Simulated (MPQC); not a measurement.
# [SiPH4]− (SMILES [SiH2-]P) at UB3LYP/pc-0

What is the energy difference between two shapes of [SiPH4]− at UB3LYP/pc-0? 

The calculation is run with MPQC 2.3.1.

2 further runs of the same task are left out: 2 that didn't finish.

## (1) The molecule

[SiPH4]− has 6 atoms, charge -1, and is taken as a singlet. SMILES: `[SiH2-]P`. The coordinates come from a GFN2-xTB relaxation. This is one conformer, not always the lowest.

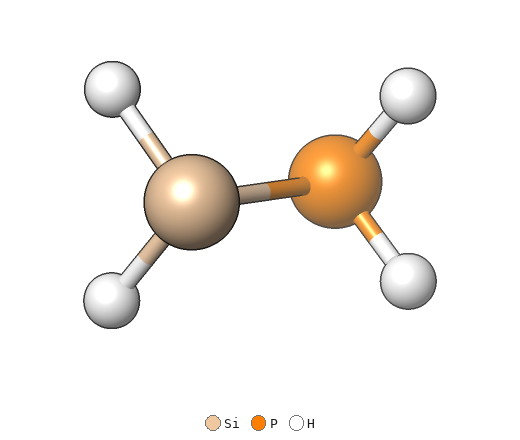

The structure, seen from a chosen angle (silicon light orange, phosphorus orange, hydrogen white).

## (2) A single-point energy at UB3LYP/pc-0

Contents of mol.in:

```
% H4PSi
checkpoint: no
memory: 1000000000
optimize: no
basis: pc-0
molecule:
  Si       0.357650      -1.019850      -0.132620
  P       -0.355230       1.071380       0.132600
  H       -0.387090      -1.600590       1.036860
  H       -0.642080      -1.408110      -1.185860
  H        0.407400       1.565440      -0.899820
  H        0.619350       1.391730       1.048840
charge: -1
method: UKS (xc = B3LYP grid = medium)
symmetry: c1
```

Started as:

```bash
$ mpqc mol.in > mol.out
```

What it wrote:

```text
MPQC: Massively Parallel Quantum Chemistry
                                   Version 2.3.1

  Using IntegralV3 by default for molecular integrals evaluation

      USCF::init: total charge = -1

      alpha = [ 17 ]
      beta  = [ 17 ]

  USCF::init: total charge = -1

  alpha = [ 17 ]
  beta  = [ 17 ]

  Molecular formula H4PSi

  MPQC options:
    matrixkit     = <ReplSCMatrixKit>
    restart       = no
    checkpoint    = no
    savestate     = no
    do_energy     = yes
    do_gradient   = no
    optimize      = no
    write_pdb     = no
    print_mole    = yes
    print_timings = yes

  SCF::compute: energy accuracy = 1.0000000e-06

  nuclear repulsion energy =   83.5745501407

  Projecting guess wavefunction into the present basis set

      SCF::compute: energy accuracy = 1.0000000e-06

      nuclear repulsion energy =   83.5745501407

      Starting from core Hamiltonian guess

      Using symmetric orthogonalization.
      n(basis):            22
      Maximum orthogonalization residual = 2.02325
      Minimum orthogonalization residual = 0.272575
      Beginning iterations.  Basis is STO-3G.
      iter     1 energy = -624.0607629935 delta = 5.06033e-01
      iter     2 energy = -624.5767887812 delta = 1.00863e-01
      iter     3 energy = -624.6268543390 delta = 3.54274e-02
      iter     4 energy = -624.6337440396 delta = 1.63250e-02
      iter     5 energy = -624.6342772270 delta = 5.02454e-03
      iter     6 energy = -624.6343132225 delta = 1.49317e-03
      iter     7 energy = -624.6343185038 delta = 4.69377e-04
      iter     8 energy = -624.6343193492 delta = 1.37548e-04
      iter     9 energy = -624.6343193683 delta = 4.16605e-05
      iter    10 energy = -624.6343193435 delta = 1.29824e-05
      iter    11 energy = -624.6343182574 delta = 3.78679e-06
      iter    12 energy = -624.6343182541 delta = 1.09785e-06

      <S^2>exact = 0.000000
      <S^2>      = -0.000000

      total scf energy = -624.6343182541

      Projecting the guess density.

        The number of electrons in the guess density = 17
        Using symmetric orthogonalization.
        n(basis):            34
        Maximum orthogonalization residual = 3.1942
        Minimum orthogonalization residual = 0.0318283
        The number of electrons in the projected density = 16.9568

      Projecting the guess density.

        The number of electrons in the guess density = 17
        The number of electrons in the projected density = 16.9568

  Beginning iterations.  Basis is pc-0.
  Integrated electron density error = -0.000229815038
  iter     1 energy = -632.2492032715 delta = 3.06752e-01
  Integrated electron density error = -0.000421327380
  iter     2 energy = -632.9213637994 delta = 7.47207e-02
  Integrated electron density error = -0.000383419595
  iter     3 energy = -632.9377715630 delta = 1.28368e-02
  Integrated electron density error = 0.000069480109
  iter     4 energy = -632.9388978035 delta = 2.68971e-03
  Integrated electron density error = 0.000014402949
  iter     5 energy = -632.9389501224 delta = 8.59780e-04
  Integrated electron density error = 0.000014419662
  iter     6 energy = -632.9389560536 delta = 3.16970e-04
  Integrated electron density error = 0.000014418739
  iter     7 energy = -632.9389574664 delta = 1.68924e-04
  Integrated electron density error = 0.000014421070
  iter     8 energy = -632.9389577473 delta = 7.83194e-05
  Integrated electron density error = 0.000014421661
  iter     9 energy = -632.9389578331 delta = 4.58436e-05
  Integrated electron density error = 0.000014421600
  iter    10 energy = -632.9389578871 delta = 2.77533e-05
  Integrated electron density error = 0.000014421500
  iter    11 energy = -632.9389612912 delta = 1.53730e-05
  Integrated electron density error = 0.000014421557
  iter    12 energy = -632.9389613008 delta = 7.84701e-06
  Integrated electron density error = 0.000014421492
  iter    13 energy = -632.9389613077 delta = 4.81741e-06
  Integrated electron density error = 0.000014421423
  iter    14 energy = -632.9389613096 delta = 2.82505e-06
  Integrated electron density error = 0.000014421407
  iter    15 energy = -632.9389613105 delta = 1.56804e-06
  Integrated electron density error = 0.000014421289
  iter    16 energy = -632.9389613115 delta = 4.72396e-06
  Integrated electron density error = 0.000014421251
  iter    17 energy = -632.9389613153 delta = 2.95096e-06
  Integrated electron density error = 0.000014421216
  iter    18 energy = -632.9389613162 delta = 1.47140e-06

  <S^2>exact = 0.000000
  <S^2>      = -0.000000

  total scf energy = -632.9389613162
Value of the MolecularEnergy: -632.9389613162

  Unrestricted Kohn-Sham (UKS) Parameters:
    Function Parameters:
      value_accuracy    = 7.842984e-07 (1.000000e-06) (computed)
      gradient_accuracy = 0.000000e+00 (1.000000e-06)
      hessian_accuracy  = 0.000000e+00 (1.000000e-04)

    Molecule:
      Molecular formula: H4PSi
      molecule<Molecule>: (
        symmetry = c1
        unit = "angstrom"
        {  n atoms                        geometry                     }={
           1    Si [    0.3576500000    -1.0198500000    -0.1326200000]
           2     P [   -0.3552300000     1.0713800000     0.1326000000]
           3     H [   -0.3870900000    -1.6005900000     1.0368600000]
           4     H [   -0.6420800000    -1.4081100000    -1.1858600000]
           5     H [    0.4074000000     1.5654400000    -0.8998200000]
           6     H [    0.6193500000     1.3917300000     1.0488400000]
        }
      )
      Atomic Masses:
         27.97693   30.97376    1.00783    1.00783    1.00783
          1.00783

    Electronic basis:
      GaussianBasisSet:
        nbasis = 34
        nshell = 22
        nprim  = 62
        name = "pc-0"
    Natural Population Analysis:
       n   atom    charge     ne(S)     ne(P)
        1   Si   -0.232627  5.474001  8.758627
        2    P   -0.326309  5.548082  9.778227
        3    H   -0.216985  1.216985
        4    H   -0.216934  1.216934
        5    H   -0.003579  1.003579
        6    H   -0.003567  1.003567

    SCF Parameters:
      maxiter = 100
      density_reset_frequency = 10
      level_shift = 0.250000

    UnrestrictedSCF Parameters:
      charge = -1
      nalpha = 17
      nbeta = 17
      alpha = [ 17 ]
      beta  = [ 17 ]

    Functional:
      Standard Density Functional: B3LYP
      Sum of Functionals:
        +0.2000000000000000 Hartree-Fock Exchange
        +0.8000000000000000
          Object of type SlaterXFunctional
        +0.7200000000000000
          Object of type Becke88XFunctional
        +0.1900000000000000
          Object of type VWN1LCFunctional
        +0.8100000000000001
          Object of type LYPCFunctional
    Integrator:
      RadialAngularIntegrator:
        Pruned medium grid employed
                           CPU  Wall
mpqc:                    12.75 12.87
  NAO:                    0.00  0.00
  calc:                  12.72 12.85
    vector:              12.72 12.85
      density:            0.00  0.00
      evals:              0.02  0.02
      extrap:             0.02  0.02
      fock:              12.36 12.47
        integrate:       10.02 10.12
      vector:             0.09  0.09
        density:          0.00  0.00
        evals:            0.00  0.00
        extrap:           0.01  0.01
        fock:             0.07  0.07
  input:                  0.02  0.02
```

Run time: 13 s. Hardware: 1 thread of Intel Xeon at 2.50GHz (Skylake/Cascade Lake), shared host.

## (3) The distorted shape at the same level

Contents of run.in:

```
% job: H4PSi
checkpoint: no
basis: pc-0
charge: -1
symmetry: c1
method: UKS (xc = B3LYP grid = medium)
molecule:
  Si 0.362436 -0.993190 -0.123436
  P  -0.370138 1.061788 0.132934
  H  -0.399850 -1.606588 1.013175
  H  -0.628766 -1.406562 -1.175952
  H  0.378536 1.596796 -0.875329
  H  0.592268 1.381998 1.056183
memory: 1000000000
optimize: no
```

Started as:

```bash
$ mpqc run.in > run.out
```

What it wrote:

```text
MPQC: Massively Parallel Quantum Chemistry
                                   Version 2.3.1

  Using IntegralV3 by default for molecular integrals evaluation

      USCF::init: total charge = -1

      alpha = [ 17 ]
      beta  = [ 17 ]

  USCF::init: total charge = -1

  alpha = [ 17 ]
  beta  = [ 17 ]

  Molecular formula H4PSi

  MPQC options:
    matrixkit     = <ReplSCMatrixKit>
    restart       = no
    checkpoint    = no
    savestate     = no
    do_energy     = yes
    do_gradient   = no
    optimize      = no
    write_pdb     = no
    print_mole    = yes
    print_timings = yes

  SCF::compute: energy accuracy = 1.0000000e-06

  nuclear repulsion energy =   84.3658641476

  Projecting guess wavefunction into the present basis set

      SCF::compute: energy accuracy = 1.0000000e-06

      nuclear repulsion energy =   84.3658641476

      Starting from core Hamiltonian guess

      Using symmetric orthogonalization.
      n(basis):            22
      Maximum orthogonalization residual = 2.037
      Minimum orthogonalization residual = 0.26705
      Beginning iterations.  Basis is STO-3G.
      iter     1 energy = -624.0619998578 delta = 5.06060e-01
      iter     2 energy = -624.5767418153 delta = 1.01289e-01
      iter     3 energy = -624.6258901653 delta = 3.52622e-02
      iter     4 energy = -624.6325487047 delta = 1.61338e-02
      iter     5 energy = -624.6330401643 delta = 4.88672e-03
      iter     6 energy = -624.6330704620 delta = 1.44247e-03
      iter     7 energy = -624.6330761843 delta = 4.53984e-04
      iter     8 energy = -624.6330771226 delta = 1.32002e-04
      iter     9 energy = -624.6330772021 delta = 3.89515e-05
      iter    10 energy = -624.6330771335 delta = 1.17001e-05
      iter    11 energy = -624.6331470527 delta = 3.33751e-06

      <S^2>exact = 0.000000
      <S^2>      = -0.000000

      total scf energy = -624.6331470527

      Projecting the guess density.

        The number of electrons in the guess density = 17
        Using symmetric orthogonalization.
        n(basis):            34
        Maximum orthogonalization residual = 3.21074
        Minimum orthogonalization residual = 0.0317338
        The number of electrons in the projected density = 16.9569

      Projecting the guess density.

        The number of electrons in the guess density = 17
        The number of electrons in the projected density = 16.9569

  Beginning iterations.  Basis is pc-0.
  Integrated electron density error = -0.000139124263
  iter     1 energy = -632.2481405352 delta = 3.06750e-01
  Integrated electron density error = -0.000284743657
  iter     2 energy = -632.9168186324 delta = 7.50927e-02
  Integrated electron density error = -0.000250238112
  iter     3 energy = -632.9332809989 delta = 1.29623e-02
  Integrated electron density error = 0.000056229002
  iter     4 energy = -632.9344023108 delta = 2.72772e-03
  Integrated electron density error = 0.000013238435
  iter     5 energy = -632.9344432362 delta = 8.78299e-04
  Integrated electron density error = 0.000013260011
  iter     6 energy = -632.9344495562 delta = 3.30200e-04
  Integrated electron density error = 0.000013261136
  iter     7 energy = -632.9344511395 delta = 1.78450e-04
  Integrated electron density error = 0.000013264540
  iter     8 energy = -632.9344514776 delta = 8.67270e-05
  Integrated electron density error = 0.000013265413
  iter     9 energy = -632.9344516316 delta = 5.18092e-05
  Integrated electron density error = 0.000013265493
  iter    10 energy = -632.9344516923 delta = 3.18319e-05
  Integrated electron density error = 0.000013265517
  iter    11 energy = -632.9344521003 delta = 1.77504e-05
  Integrated electron density error = 0.000013265613
  iter    12 energy = -632.9344521143 delta = 9.20742e-06
  Integrated electron density error = 0.000013265567
  iter    13 energy = -632.9344521200 delta = 5.60410e-06
  Integrated electron density error = 0.000013265505
  iter    14 energy = -632.9344521267 delta = 3.27180e-06
  Integrated electron density error = 0.000013265506
  iter    15 energy = -632.9344521278 delta = 1.71537e-06
  Integrated electron density error = 0.000013265359
  iter    16 energy = -632.9344521209 delta = 5.90483e-06
  Integrated electron density error = 0.000013265307
  iter    17 energy = -632.9344521244 delta = 3.27045e-06
  Integrated electron density error = 0.000013265269
  iter    18 energy = -632.9344521264 delta = 1.65043e-06

  <S^2>exact = 0.000000
  <S^2>      = -0.000000

  total scf energy = -632.9344521264
Value of the MolecularEnergy: -632.9344521264

  Unrestricted Kohn-Sham (UKS) Parameters:
    Function Parameters:
      value_accuracy    = 8.813931e-07 (1.000000e-06) (computed)
      gradient_accuracy = 0.000000e+00 (1.000000e-06)
      hessian_accuracy  = 0.000000e+00 (1.000000e-04)

    Molecule:
      Molecular formula: H4PSi
      molecule<Molecule>: (
        symmetry = c1
        unit = "angstrom"
        {  n atoms                        geometry                     }={
           1    Si [    0.3624360000    -0.9931900000    -0.1234360000]
           2     P [   -0.3701380000     1.0617880000     0.1329340000]
           3     H [   -0.3998500000    -1.6065880000     1.0131750000]
           4     H [   -0.6287660000    -1.4065620000    -1.1759520000]
           5     H [    0.3785360000     1.5967960000    -0.8753290000]
           6     H [    0.5922680000     1.3819980000     1.0561830000]
        }
      )
      Atomic Masses:
         27.97693   30.97376    1.00783    1.00783    1.00783
          1.00783

    Electronic basis:
      GaussianBasisSet:
        nbasis = 34
        nshell = 22
        nprim  = 62
        name = "pc-0"
    Natural Population Analysis:
       n   atom    charge     ne(S)     ne(P)
        1   Si   -0.239195  5.469394  8.769801
        2    P   -0.323347  5.538562  9.784785
        3    H   -0.214703  1.214703
        4    H   -0.216926  1.216926
        5    H   -0.003000  1.003000
        6    H   -0.002829  1.002829

    SCF Parameters:
      maxiter = 100
      density_reset_frequency = 10
      level_shift = 0.250000

    UnrestrictedSCF Parameters:
      charge = -1
      nalpha = 17
      nbeta = 17
      alpha = [ 17 ]
      beta  = [ 17 ]

    Functional:
      Standard Density Functional: B3LYP
      Sum of Functionals:
        +0.2000000000000000 Hartree-Fock Exchange
        +0.8000000000000000
          Object of type SlaterXFunctional
        +0.7200000000000000
          Object of type Becke88XFunctional
        +0.1900000000000000
          Object of type VWN1LCFunctional
        +0.8100000000000001
          Object of type LYPCFunctional
    Integrator:
      RadialAngularIntegrator:
        Pruned medium grid employed
                           CPU  Wall
mpqc:                    12.46 12.58
  NAO:                    0.00  0.00
  calc:                  12.43 12.55
    vector:              12.43 12.55
      density:            0.00  0.00
      evals:              0.02  0.02
      extrap:             0.02  0.02
      fock:              12.12 12.23
        integrate:        9.85  9.94
      vector:             0.08  0.08
        density:          0.00  0.00
        evals:            0.00  0.00
        extrap:           0.00  0.00
        fock:             0.06  0.07
  input:                  0.03  0.03
```

Run time: 13 s. Hardware: 1 thread of Intel Xeon at 2.50GHz (Skylake/Cascade Lake), shared host.

## (4) Results

At UB3LYP/pc-0:

| quantity | value |
| --- | --- |
| first shape: total energy | -632.93896 Eh |
| distorted shape: total energy | -632.93445 Eh |
| energy change with the atoms displaced | 0.123 eV |

**Reading.** With the atoms displaced the energy rises by 0.12 eV (2.8 kcal/mol). The first shape isn't relaxed at this level, so the change isn't measured from a minimum.
